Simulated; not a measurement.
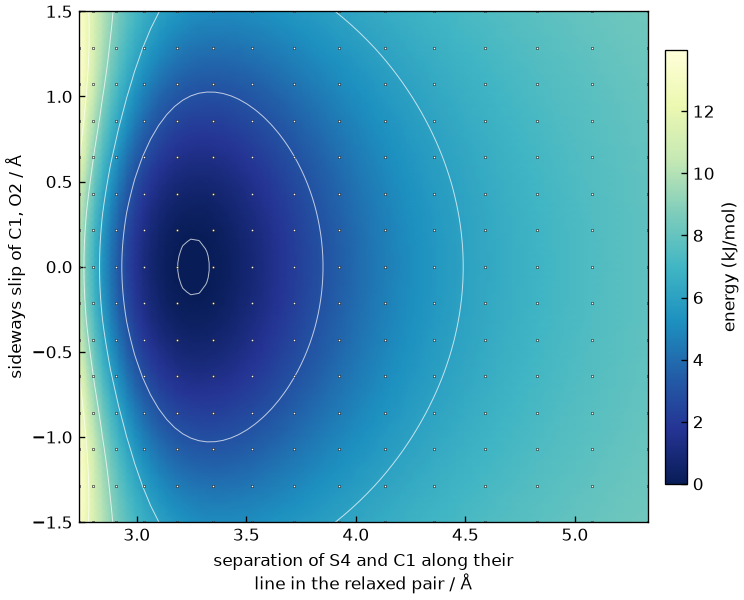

The pair CO···O₂S. 
- Coordinates scanned: (1) separation of S4 and C1 along their line in the relaxed pair; (2) sideways slip of C1, O2.
- Nothing is relaxed (both partners rigid).
- The scan uses a 15 × 15 grid.
- Points are written as (first, second).
- Energies are in kJ/mol, from the lowest grid point.
- Theory: RKS B3LYP-D4/def2-SVPD.

The picture shows a smooth colour map with a few white contour lines, dots at the grid points. Between grid points the surface is interpolated.

The lowest grid point is at (3.184 Å, 0.000 Å). No other kind of well shows on this grid. The highest grid point, (2.734 Å, 1.286 Å), lies 14.0 kJ/mol above the lowest. Round the minimum the two coordinates are nearly uncoupled.

The level of theory is changed to the program, RKS SPW92 (LDA)/def2-SVPD; with it change the reference geometry, relaxed at the new level; the new grid has 15 × 15 points.

> How does the landscape change?

The minimum (interpolated where it lies between grid points) moves from about (3.255 Å, 0.000 Å) to about (2.945 Å, 0.000 Å). The curvature at the minimum changes from about 0.4 to 0.74 eV/Å² along the first coordinate and from about 0.081 to 0.15 eV/Å² along sideways slip of C1, O2.

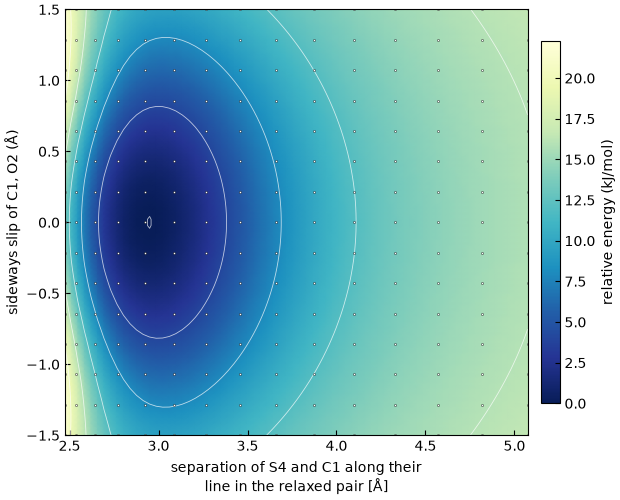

The map after the change, on a colour scale of its own. Drawn: a smooth colour map with a few white contour lines, dots at the grid points. Between grid points the surface is interpolated.

Run times: of two timed runs behind this (inputs of 5 atoms), the shorter needed 9.3 min of wall time and the longer 13 min, on one thread of Arm Neoverse N1 or Intel Xeon 6975P-C (Granite Rapids). Launch command: `dft run input.yaml --threads 1 --pin off --max-ram 2560MiB --backend cpu --events-out ev --progress --plain --runs-dir out`. The hosts were shared, so the times are rough. The program was a development build.
